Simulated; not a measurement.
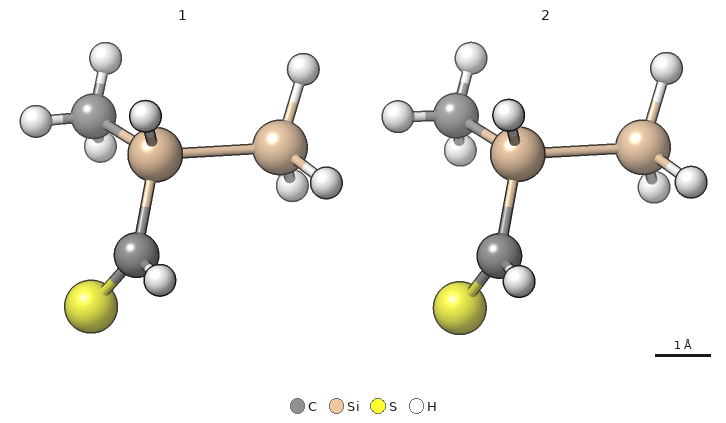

Two geometries of C2H8SSi2, drawn at one scale. One is the start of a relaxation, the other its converged end. A ball-and-stick model, seen at a tilt.

All numbers below come from RKS PBE0-D4/def2-TZVP. (force threshold 0.005 eV/Å; at most 150 steps)

Question: Which geometry has the lower energy?

Answer: Structure 1 is the relaxed one. The start comes from PBE-D4/def2-SVP. The S atom moves most after the best rigid fit: 0.15 Å. Largest moves by element: S 0.15 Å, H 0.10 Å, Si 0.03 Å, C 0.02 Å. Some distances before and after: C–S 1.638 → 1.614 Å, C–Si 1.885 → 1.865 Å, C–H 1.115 → 1.095 Å, H–Si 1.506 → 1.488 Å. Over 9 accepted moves (11 points after the start) the energy falls by 1.27 kcal/mol. The largest force component goes from 0.76 to 0.0049 eV/Å. The line search rejected the trial steps at points 2, 6 of the run, counted from 0. The run took 46 s on 4 threads of Arm Neoverse V2, with other jobs on the host.
